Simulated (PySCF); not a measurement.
# C6H9F2N: what the fields show

```xyz
18

C    -2.0584    0.7602    0.0739
C    -1.2349   -0.4896   -0.2079
C    -0.6821   -1.1094    1.0956
N     0.6746   -0.6097    1.2645
C     1.0488   -0.1044    0.1610
C     2.4227    0.4704    0.0058
F     3.0680   -0.1676   -0.9983
F     2.3340    1.7764   -0.3397
C     0.0584   -0.1549   -0.9696
H    -2.9582    0.5208    0.6614
H    -1.4695    1.4956    0.6463
H    -2.3839    1.2442   -0.8596
H    -1.8500   -1.2149   -0.7620
H    -0.6325   -2.2122    1.0514
H    -1.2893   -0.8630    1.9817
H     3.0061    0.3771    0.9356
H     0.3615   -0.9438   -1.6797
H     0.0140    0.7878   -1.5365
```

Geometry: PBE0-D3(BJ)/def2-SVP.

Theory: PBE0/def2-SVPD, SCF density, gas phase in PySCF 2.14.0.

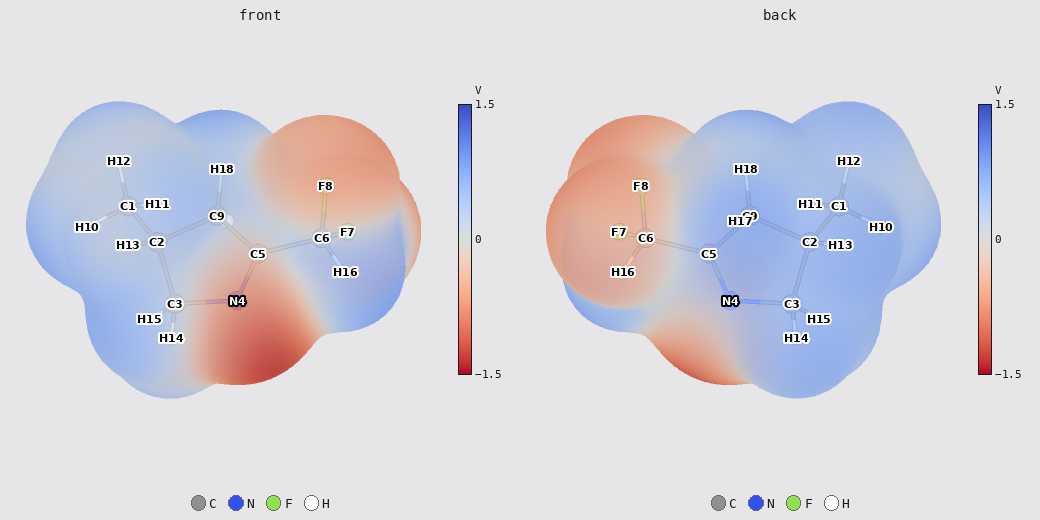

Figure 1. The molecular electrostatic potential painted on the density surface at 0.001 e/bohr³, seen from the front and from behind; the colour scale runs from red (negative) to blue (positive).

### Which sites attract a positive test charge, and which a negative one?

A positive charge is drawn to the negative regions and a negative charge to the positive ones. The most negative region (about −1.3 V) lies over N4, the most positive (about +0.7 V) over H13, H16 and H17. N4 is a likely acceptor of a hydrogen bond.

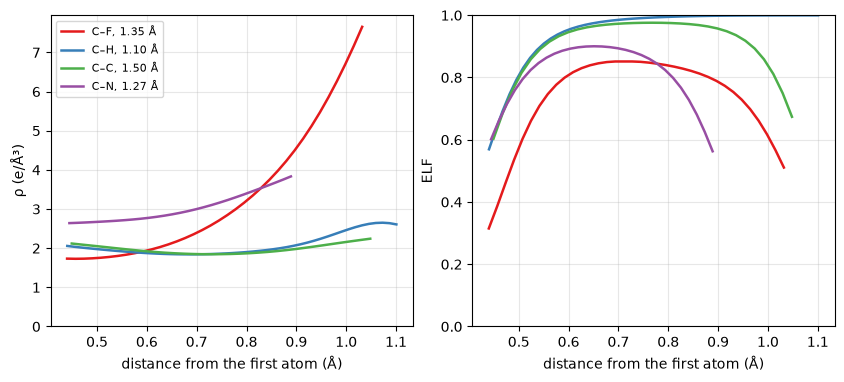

Figure 2. Total electron density and electron localisation function along straight lines between neighbouring atoms. The curves leave out the atomic cores.

### What kind of bonding do the profiles show?

C–F (1.35 Å): ρ at the midpoint is about 2.3 e/Å³, with its minimum of 1.7 e/Å³ about 0.5 Å from C; the ELF peaks at about 0.85 between the atoms; a shared but strongly polarised pair.
C–H (1.10 Å): the density is about 1.9 e/Å³ at the midpoint; the ELF climbs to about 1 towards the hydrogen, as it does in any bond to H: a covalent bond by its length.
C–C (1.50 Å): ρ at the midpoint is about 1.8 e/Å³; the ELF peaks at about 1 between the atoms, as expected for localised, covalent bonding.
C–N (1.27 Å): the density is about 2.8 e/Å³ at the midpoint; the ELF peaks at about 0.90 between the atoms: a short, multiple covalent bond.

The TDDFT PBE0/def2-SVPD run behind this (18 atoms in its input) took 3 min on one thread (processor not recorded).
